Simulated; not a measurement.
# C2H4BN: shift of H7 from C4 to C2, part 3 of 4

How high is the barrier for the shift of H7 from C4 to C2? Relax the two ends, then run a nudged elastic band between them. SMILES of the start: B#CNC.

RKS BHLYP/6-31G*.

**7. Another band, settings changed**

crystal.atoms is end A as relaxed above, and neb.final_atoms is end B, turned to lie on A. With 9 inner images the band has 11 in all. The start path is listed, through a guess of the saddle.

The input, input.yaml:

```yaml
crystal:
  periodic: [false, false, false]
  atoms:
    - { symbol: B, position_ang: [2.65889, -0.866757, -0.070535] }
    - { symbol: C, position_ang: [1.420377, -0.124081, -0.431572] }
    - { symbol: "N", position_ang: [0.242257, 0.33228, -0.488424] }
    - { symbol: C, position_ang: [-0.877685, -0.024922, 0.387443] }
    - { symbol: H, position_ang: [-0.002855, 1.019738, -1.19549] }
    - { symbol: H, position_ang: [-1.23275, 0.860313, 0.907135] }
    - { symbol: H, position_ang: [-0.519727, -0.757989, 1.096672] }
    - { symbol: H, position_ang: [-1.688508, -0.438593, -0.205229] }
basis:
  gaussian: { orbitals: "6-31G*" }
hamiltonian:
  xc: { name: BHLYP }
neb:
  order_check: false
  images: 9
  f_tol: 0.03
  max_iterations: 60
  max_displacement: 0.02
  optimiser: lbfgs
  final_atoms:
    - { symbol: B, position_ang: [2.36229667, -0.48044242, -0.42049985] }
    - { symbol: C, position_ang: [1.08823926, -0.39875192, 0.35593968] }
    - { symbol: "N", position_ang: [0.02475955, 0.09984929, -0.3280429] }
    - { symbol: C, position_ang: [-1.20804258, 0.31240982, 0.00836435] }
    - { symbol: H, position_ang: [0.25321242, 0.34910238, -1.28304194] }
    - { symbol: H, position_ang: [-1.53016969, 0.07436691, 1.00437732] }
    - { symbol: H, position_ang: [0.89334379, -0.67896767, 1.37937501] }
    - { symbol: H, position_ang: [-1.88364043, 0.72242261, -0.71647166] }
  initial_path:
    images:
      - { positions_ang: [[2.65889, -0.866757, -0.070535], [1.420377, -0.124081, -0.431572], [0.242257, 0.33228, -0.488424], [-0.877685, -0.024922, 0.387443], [-0.002855, 1.019738, -1.19549], [-1.23275, 0.860313, 0.907135], [-0.519727, -0.757989, 1.096672], [-1.688508, -0.438593, -0.205229]] }
      - { positions_ang: [[2.62038372, -0.76251789, 0.0097644], [1.39347672, -0.18871341, -0.39974621], [0.20338201, 0.26376162, -0.50375779], [-0.89918741, -0.0201653, 0.39915049], [-0.00572391, 0.96837389, -1.20026795], [-1.16533126, 0.8591241, 0.95121075], [-0.4037036, -0.77611124, 0.91536923], [-1.74329726, -0.34376278, -0.17172291]] }
      - { positions_ang: [[2.58187744, -0.65827877, 0.0900638], [1.36657644, -0.25334581, -0.36792043], [0.16450701, 0.19524324, -0.51909158], [-0.92068982, -0.01540861, 0.41085798], [-0.00859282, 0.91700978, -1.20504591], [-1.09791253, 0.85793521, 0.99528651], [-0.28768021, -0.79423348, 0.73406646], [-1.79808652, -0.24893256, -0.13821682]] }
      - { positions_ang: [[2.54337116, -0.55403966, 0.17036319], [1.33967617, -0.31797822, -0.33609464], [0.12563202, 0.12672487, -0.53442537], [-0.94219223, -0.01065191, 0.42256546], [-0.01146173, 0.86564567, -1.20982386], [-1.03049379, 0.85674631, 1.03936226], [-0.17165681, -0.81235572, 0.55276368], [-1.85287577, -0.15410234, -0.10471073]] }
      - { positions_ang: [[2.50486487, -0.44980054, 0.25066259], [1.31277589, -0.38261062, -0.30426886], [0.08675702, 0.05820649, -0.54975916], [-0.96369463, -0.00589522, 0.43427295], [-0.01433065, 0.81428156, -1.21460182], [-0.96307506, 0.85555741, 1.08343801], [-0.05563342, -0.83047796, 0.37146091], [-1.90766503, -0.05927212, -0.07120463]] }
      - { positions_ang: [[2.46635859, -0.34556143, 0.33096199], [1.28587561, -0.44724303, -0.27244307], [0.04788203, -0.01031189, -0.56509295], [-0.98519704, -0.00113852, 0.44598044], [-0.01719956, 0.76291745, -1.21937977], [-0.89565632, 0.85436852, 1.12751377], [0.06038998, -0.8486002, 0.19015814], [-1.96245429, 0.0355581, -0.03769854]] }
      - { positions_ang: [[2.44554621, -0.37253763, 0.18066962], [1.24634834, -0.43754481, -0.14676652], [0.04325753, 0.01172035, -0.51768294], [-1.02976615, 0.06157115, 0.35845722], [0.03688284, 0.68015444, -1.23211221], [-1.02255899, 0.6983682, 1.10288648], [0.22698074, -0.81467369, 0.42800151], [-1.94669152, 0.172931, -0.17345317]] }
      - { positions_ang: [[2.42473382, -0.39951383, 0.03037725], [1.20682107, -0.42784659, -0.02108997], [0.03863304, 0.03375258, -0.47027293], [-1.07433526, 0.12428081, 0.270934], [0.09096523, 0.59739142, -1.24484464], [-1.14946167, 0.54236787, 1.07825919], [0.3935715, -0.78074719, 0.66584489], [-1.93092875, 0.31030391, -0.30920779]] }
      - { positions_ang: [[2.40392144, -0.42649003, -0.11991511], [1.1672938, -0.41814836, 0.10458658], [0.03400854, 0.05578482, -0.42286292], [-1.11890436, 0.18699048, 0.18341079], [0.14504763, 0.51462841, -1.25757708], [-1.27636434, 0.38636755, 1.0536319], [0.56016227, -0.74682068, 0.90368826], [-1.91516597, 0.44767681, -0.44496242]] }
      - { positions_ang: [[2.38310906, -0.45346622, -0.27020748], [1.12776653, -0.40845014, 0.23026313], [0.02938405, 0.07781705, -0.37545291], [-1.16347347, 0.24970015, 0.09588757], [0.19913003, 0.4318654, -1.27030951], [-1.40326701, 0.23036723, 1.02900461], [0.72675303, -0.71289417, 1.14153163], [-1.8994032, 0.58504971, -0.58071704]] }
      - { positions_ang: [[2.36229667, -0.48044242, -0.42049985], [1.08823926, -0.39875192, 0.35593968], [0.02475955, 0.09984929, -0.3280429], [-1.20804258, 0.31240982, 0.00836435], [0.25321242, 0.34910238, -1.28304194], [-1.53016969, 0.07436691, 1.00437732], [0.89334379, -0.67896767, 1.37937501], [-1.88364043, 0.72242261, -0.71647166]] }
```

Started as:

```console
> dft run input.yaml --threads 1 --pin off --max-ram 2048MiB --backend cpu --events-out ev --progress --plain --runs-dir out
```

The program printed:

```text
Warning: RAYON_NUM_THREADS=1 ignored (pool sized by the plan → 1); use --threads N
Engine: dft, aarch64-unknown-linux-gnu
Functional definition: BHLYP
  parameter a = 0.5
  exchange = (1 - a)*b88_x + a*exact_x
  correlation = lyp_c
786 factors; integrals over basis functions are off by at most 3.2e-4 eV
mean field evaluation 1: about -4295.0882 eV, gradient 2.7e1 eV
mean field evaluation 2: about -4296.1810 eV, gradient 1.9e1 eV
mean field evaluation 4: about -4297.0395 eV, gradient 1.1e0 eV
mean field evaluation 8: about -4297.0419 eV, gradient 5.6e-2 eV
mean field evaluation 16: about -4297.0419 eV, gradient 5.2e-5 eV
mean field -4297.04193453 eV, -157.9133784543 hartree, gradient 5.2e-5 eV, S^2 0.000000; 0 other end points of the search recorded, 0 dependent functions left out
[... 3 lines left out ...]
mean field -4297.51215219 eV, -157.9306586348 hartree, gradient 4.9e-5 eV, S^2 0.000000; 0 other end points of the search recorded, 0 dependent functions left out
[... 2 lines left out ...]
NEB end point (image 0): max|allowed force component| = 1.142e-2 eV/Å (the criterion of neb.relax_end_points is 1.000e-2)
NEB end point (image 10): max|allowed force component| = 2.090e-2 eV/Å (the criterion of neb.relax_end_points is 1.000e-2)
[... 2 lines left out ...]
mean field -4296.69882992 eV, -157.9007695926 hartree, gradient 4.4e-5 eV, S^2 0.000000; 0 other end points of the search recorded, 0 dependent functions left out
[... 4 lines left out ...]
mean field -4295.77369104 eV, -157.8667713657 hartree, gradient 7.8e-5 eV, S^2 0.000000; 0 other end points of the search recorded, 0 dependent functions left out
[... 3 lines left out ...]
mean field -4294.31564634 eV, -157.8131892112 hartree, gradient 1.2e-5 eV, S^2 0.000000; 0 other end points of the search recorded, 0 dependent functions left out
[... 4 lines left out ...]
mean field -4292.38149616 eV, -157.7421105032 hartree, gradient 3.6e-5 eV, S^2 0.000000; 0 other end points of the search recorded, 0 dependent functions left out
[... 4 lines left out ...]
mean field -4290.37183343 eV, -157.6682567602 hartree, gradient 5.4e-5 eV, S^2 0.000000; 0 other end points of the search recorded, 0 dependent functions left out
[... 3 lines left out ...]
mean field -4290.04883974 eV, -157.6563869610 hartree, gradient 2.1e-5 eV, S^2 0.000000; 0 other end points of the search recorded, 0 dependent functions left out
[... 4 lines left out ...]
mean field -4291.04691207 eV, -157.6930654426 hartree, gradient 2.5e-5 eV, S^2 0.000000; 2 other end points of the search recorded, 0 dependent functions left out
[... 4 lines left out ...]
mean field -4293.62578525 eV, -157.7878372838 hartree, gradient 1.6e-5 eV, S^2 0.000000; 0 other end points of the search recorded, 0 dependent functions left out
[... 3 lines left out ...]
[...]
NEB iter   1: max|band force component| = 2.104e1 eV/Å  barrier→ = 6.9931 eV  barrier← = 7.4633 eV  Δτ_max = 0.0200 Å  (357 SCF iters)
NEB iter   2: max|band force component| = 1.601e1 eV/Å  barrier→ = 6.4631 eV  barrier← = 6.9333 eV  Δτ_max = 0.0200 Å  (308 SCF iters)
[... from here on, the SCF cycles and remarks between the steps are left out, and one step in 2 is shown ...]
NEB iter   4: max|band force component| = 1.062e1 eV/Å  barrier→ = 5.7200 eV  barrier← = 6.1903 eV  Δτ_max = 0.0200 Å  (297 SCF iters)
NEB iter   6: max|band force component| = 8.348e0 eV/Å  barrier→ = 5.1524 eV  barrier← = 5.6226 eV  Δτ_max = 0.0200 Å  (279 SCF iters)
NEB iter   8: max|band force component| = 7.107e0 eV/Å  barrier→ = 4.6793 eV  barrier← = 5.1495 eV  Δτ_max = 0.0200 Å  (277 SCF iters)
NEB iter  10: max|band force component| = 6.267e0 eV/Å  barrier→ = 4.2693 eV  barrier← = 4.7395 eV  Δτ_max = 0.0200 Å  (271 SCF iters)
NEB iter  12: max|band force component| = 5.920e0 eV/Å  barrier→ = 4.0199 eV  barrier← = 4.4901 eV  Δτ_max = 0.0200 Å  (273 SCF iters)
NEB iter  14: max|band force component| = 5.387e0 eV/Å  barrier→ = 3.8111 eV  barrier← = 4.2813 eV  Δτ_max = 0.0200 Å  (274 SCF iters)
NEB iter  16: max|band force component| = 4.697e0 eV/Å  barrier→ = 3.5965 eV  barrier← = 4.0668 eV  Δτ_max = 0.0200 Å  (275 SCF iters)
NEB iter  18: max|band force component| = 3.951e0 eV/Å  barrier→ = 3.3715 eV  barrier← = 3.8417 eV  Δτ_max = 0.0200 Å  (271 SCF iters)
NEB iter  20: max|band force component| = 3.295e0 eV/Å  barrier→ = 3.2637 eV  barrier← = 3.7339 eV  Δτ_max = 0.0200 Å  (274 SCF iters)
NEB iter  22: max|band force component| = 2.527e0 eV/Å  barrier→ = 3.2141 eV  barrier← = 3.6843 eV  Δτ_max = 0.0200 Å  (278 SCF iters)
NEB iter  24: max|band force component| = 1.757e0 eV/Å  barrier→ = 3.1618 eV  barrier← = 3.6320 eV  Δτ_max = 0.0200 Å  (278 SCF iters)
NEB iter  26: max|band force component| = 1.225e0 eV/Å  barrier→ = 3.0990 eV  barrier← = 3.5692 eV  Δτ_max = 0.0200 Å  (283 SCF iters)
NEB iter  28: max|band force component| = 7.939e-1 eV/Å  barrier→ = 3.0380 eV  barrier← = 3.5082 eV  Δτ_max = 0.0200 Å  (279 SCF iters)
NEB iter  30: max|band force component| = 9.553e-1 eV/Å  barrier→ = 2.9799 eV  barrier← = 3.4501 eV  CI = image 5  Δτ_max = 0.0152 Å  (277 SCF iters)
NEB iter  32: max|band force component| = 3.008e-1 eV/Å  barrier→ = 2.9947 eV  barrier← = 3.4649 eV  CI = image 5  Δτ_max = 0.0200 Å  (270 SCF iters)
NEB iter  34: max|band force component| = 7.059e-1 eV/Å  barrier→ = 2.9811 eV  barrier← = 3.4513 eV  CI = image 5  Δτ_max = 0.0140 Å  (259 SCF iters)
NEB iter  36: max|band force component| = 1.630e0 eV/Å  barrier→ = 2.9777 eV  barrier← = 3.4479 eV  CI = image 5  Δτ_max = 0.0098 Å  (254 SCF iters)
NEB iter  38: max|band force component| = 2.644e-1 eV/Å  barrier→ = 2.9763 eV  barrier← = 3.4466 eV  CI = image 5  Δτ_max = 0.0200 Å  (232 SCF iters)
NEB iter  40: max|band force component| = 1.685e0 eV/Å  barrier→ = 2.9629 eV  barrier← = 3.4331 eV  CI = image 5  Δτ_max = 0.0097 Å  (259 SCF iters)
NEB iter  42: max|band force component| = 2.512e-1 eV/Å  barrier→ = 2.9617 eV  barrier← = 3.4320 eV  CI = image 5  Δτ_max = 0.0200 Å  (225 SCF iters)
NEB iter  44: max|band force component| = 1.635e0 eV/Å  barrier→ = 2.9494 eV  barrier← = 3.4196 eV  CI = image 5  Δτ_max = 0.0096 Å  (255 SCF iters)
NEB iter  46: max|band force component| = 2.390e-1 eV/Å  barrier→ = 2.9484 eV  barrier← = 3.4187 eV  CI = image 5  Δτ_max = 0.0198 Å  (223 SCF iters)
NEB iter  48: max|band force component| = 1.731e0 eV/Å  barrier→ = 2.9370 eV  barrier← = 3.4073 eV  CI = image 5  Δτ_max = 0.0101 Å  (251 SCF iters)
NEB iter  50: max|band force component| = 2.229e-1 eV/Å  barrier→ = 2.9363 eV  barrier← = 3.4065 eV  CI = image 5  Δτ_max = 0.0199 Å  (219 SCF iters)
NEB iter  52: max|band force component| = 1.656e0 eV/Å  barrier→ = 2.9256 eV  barrier← = 3.3959 eV  CI = image 5  Δτ_max = 0.0100 Å  (247 SCF iters)
NEB iter  54: max|band force component| = 2.175e-1 eV/Å  barrier→ = 2.9250 eV  barrier← = 3.3952 eV  CI = image 5  Δτ_max = 0.0190 Å  (216 SCF iters)
NEB iter  56: max|band force component| = 1.717e0 eV/Å  barrier→ = 2.9153 eV  barrier← = 3.3855 eV  CI = image 5  Δτ_max = 0.0101 Å  (243 SCF iters)
NEB iter  58: max|band force component| = 1.985e-1 eV/Å  barrier→ = 2.9147 eV  barrier← = 3.3849 eV  CI = image 5  Δτ_max = 0.0187 Å  (217 SCF iters)
NEB iter  60: max|band force component| = 1.570e0 eV/Å  barrier→ = 2.9061 eV  barrier← = 3.3763 eV  CI = image 5  Δτ_max = 0.0095 Å  (240 SCF iters)
[...]
this run last wrote the band of iteration 60 to <dir>
Error: NEB band did not converge after 60 iterations: max|band force component| = 1.57e0 eV/Å (threshold 3.0e-2); raise `neb.max_iterations` in a new run, which can start from the last band evaluated (`neb.initial_path`, with `crystal.atoms` and `neb.final_atoms` set to its first and last images), add images, or start from endpoints closer to local minima. Where this run's directory can be resumed (`checkpoint.write`), a resume goes on for up to `neb.max_iterations` more; to start a new run from the last band, take its images' positions from the `neb_iteration` event of iteration 60 (`data.images[].positions_ang`), in the event stream of the run that computed that iteration (not this run's, if it was resumed behind it). With `checkpoint.write`, `steps/00-neb/state/checkpoint.json` in the run directory holds the last saved band, under `neb.evaluated.images[].positions_ang` (a band under a hybrid functional on support functions is neither saved nor resumed: `neb.initial_path` says where its path is): check the last entry of `neb.iterations` there, which is earlier than 60 if that iteration was not saved or its write failed. If the band's step has no `state` directory and holds `state.next`, a write was cut short, and the file is under `state.next` instead (behind a loss of power it can be under `state.prev`)
this run wrote the band of iteration 60 to <dir> as well, whether or not its events were kept: a new run's `neb.initial_path` can list its `images[].positions_ang`
a run's events are kept only if it was started with --events-out <file>, and are in that file
```

It took 18 min on 1 thread of Arm Neoverse V1, shared host; peak memory 0.13 GiB.

**8. The band, image by image**

The run ended unconverged after 60 band iterations. The table shows its last band, which is no minimum-energy path. Images 0 and 10 are the ends. Energies count from image 0; the path length is the program's own measure over all atoms.

| image | path (Å) | energy (eV) | H7–C4 (Å) | H7–C2 (Å) | band force (eV/Å) |
| --- | --- | --- | --- | --- | --- |
| 0 | 0.000 | 0.0000 | 1.08 | 2.55 | - |
| 1 | 0.352 | 0.0061 | 1.08 | 2.55 | 0.021 |
| 2 | 0.700 | 0.0361 | 1.08 | 2.48 | 0.088 |
| 3 | 1.047 | 0.4399 | 1.10 | 2.09 | 0.428 |
| 4 | 1.391 | 1.7833 | 1.25 | 1.71 | 1.570 |
| 5* | 1.733 | 2.9061 | 1.55 | 1.36 | 0.191 |
| 6 | 2.163 | 1.5052 | 1.98 | 1.11 | 0.182 |
| 7 | 2.593 | 0.4451 | 2.32 | 1.08 | 0.177 |
| 8 | 3.028 | -0.0695 | 2.49 | 1.08 | 0.105 |
| 9 | 3.481 | -0.3596 | 2.59 | 1.08 | 0.043 |
| 10 | 3.950 | -0.4702 | 2.70 | 1.08 | - |

The star marks the climbing image.

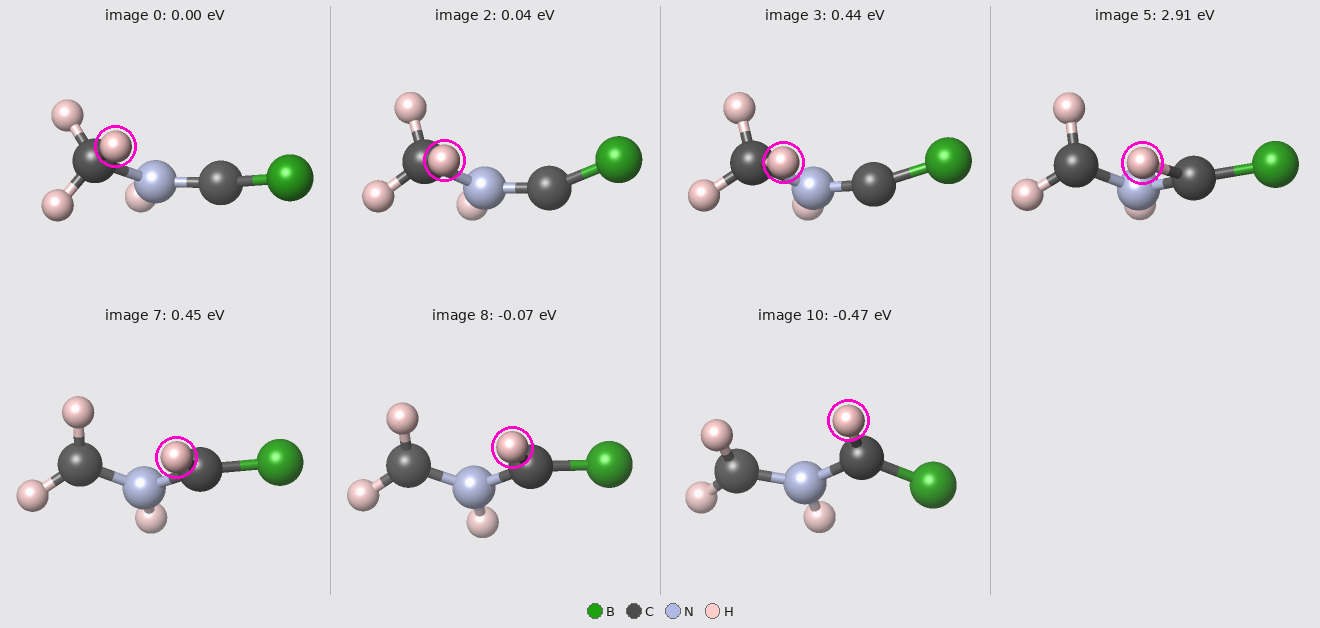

Snapshots along the band, viewed from a free direction. Ringed: H7. Sticks join atoms closer than a bonding distance in each image.

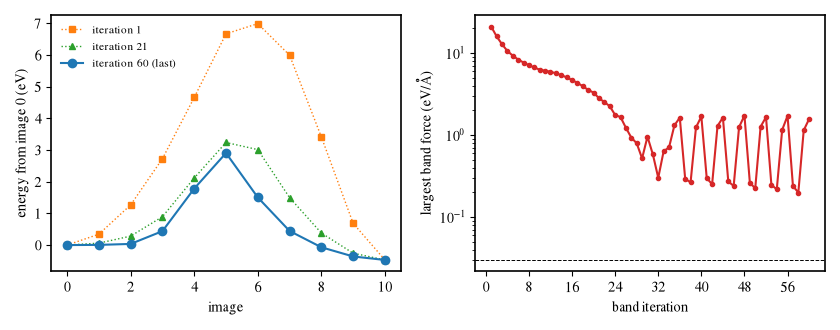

Left: energy of each image for early iterations and the last one (lines only join the points; early values far above the last band run off the scale). Right: the largest band force by iteration, with the threshold dashed.

**9. Dynamics from the top**

It starts at the highest inner image of the first converged band: 200 steps of 0.5 fs at constant energy, with velocities drawn for 300 K.

The input, input.yaml:

```yaml
crystal:
  periodic: [false, false, false]
  atoms:
    - { symbol: B, position_ang: [2.617877, -0.542211, -0.275891] }
    - { symbol: C, position_ang: [1.111272, -0.386685, 0.069022] }
    - { symbol: "N", position_ang: [0.1336, 0.249212, -0.462868] }
    - { symbol: C, position_ang: [-1.068825, -0.003608, 0.314194] }
    - { symbol: H, position_ang: [0.223599, 0.874141, -1.255953] }
    - { symbol: H, position_ang: [-1.191869, 0.787315, 1.047633] }
    - { symbol: H, position_ang: [0.134358, -0.870647, 0.862196] }
    - { symbol: H, position_ang: [-1.960012, -0.107529, -0.298332] }
basis:
  gaussian: { orbitals: "6-31G*" }
hamiltonian:
  xc: { name: BHLYP }
md:
  timestep: 0.5
  n_steps: 200
  ensemble: nve
  temperature: 300.0
  initial_velocities: maxwell_boltzmann
  seed: 11175
```

Started as:

```console
> dft run input.yaml --threads 1 --pin off --max-ram 2048MiB --backend cpu --events-out ev --progress --plain --runs-dir out
```

The program printed, shortened:

```text
Warning: RAYON_NUM_THREADS=1 ignored (pool sized by the plan → 1); use --threads N
[...]
[... 1 set-up line as earlier in the session ...]
[...]
786 factors; integrals over basis functions are off by at most 3.9e-4 eV
[...]
mean field -4294.20217661 eV, -157.8090192757 hartree, gradient 7.9e-5 eV, S^2 0.000000; 0 other end points of the search recorded, 0 dependent functions left out
[...]
reference -4294.20231577 eV, -157.8090243897 hartree; 14, 14 occupied and 54, 54 virtual orbitals, 786 factors
[...]
md step    96: t =    48.00 fs  T =  2465.3 K  F+E_penalty+E_count = -4295.88330859 eV  E_kin = 1.911991 eV  conserved = -4293.97131783 eV  (28 SCF iters)
md step    97: t =    48.50 fs  T =  2477.6 K  F+E_penalty+E_count = -4295.89143833 eV  E_kin = 1.921554 eV  conserved = -4293.96988469 eV  (29 SCF iters)
md step    98: t =    49.00 fs  T =  2502.1 K  F+E_penalty+E_count = -4295.90960639 eV  E_kin = 1.940498 eV  conserved = -4293.96910872 eV  (28 SCF iters)
```

**10. The log goes on: dynamics from the highest image of the converged band**

The log, continued, shortened:

```text
md step    99: t =    49.50 fs  T =  2555.5 K  F+E_penalty+E_count = -4295.95081158 eV  E_kin = 1.981963 eV  conserved = -4293.96884857 eV  (27 SCF iters)
[...]
md step   124: t =    62.00 fs  T =  2554.0 K  F+E_penalty+E_count = -4295.95131290 eV  E_kin = 1.980792 eV  conserved = -4293.97052125 eV  (29 SCF iters)
[...]
Atom 4 at     0.050192     0.256600    -1.232574 Å, force     1.768041    -0.329940    -1.087760 eV/Å
Atom 5 at    -1.821990    -0.040939     0.829227 Å, force     0.578581    -0.279076     1.257347 eV/Å
Atom 6 at     1.090857     0.164350     1.134780 Å, force     1.345128    -0.376450     2.978308 eV/Å
Atom 7 at    -1.397837     1.037340    -0.647446 Å, force    -1.442853    -0.998824     0.814747 eV/Å
Dipole moment:    -1.124379     0.361023     0.107717 e Å
```

It took 6.8 min on 1 thread of Arm Neoverse V1, shared host; peak memory 0.12 GiB.

(Continued in part 4 of 4.)
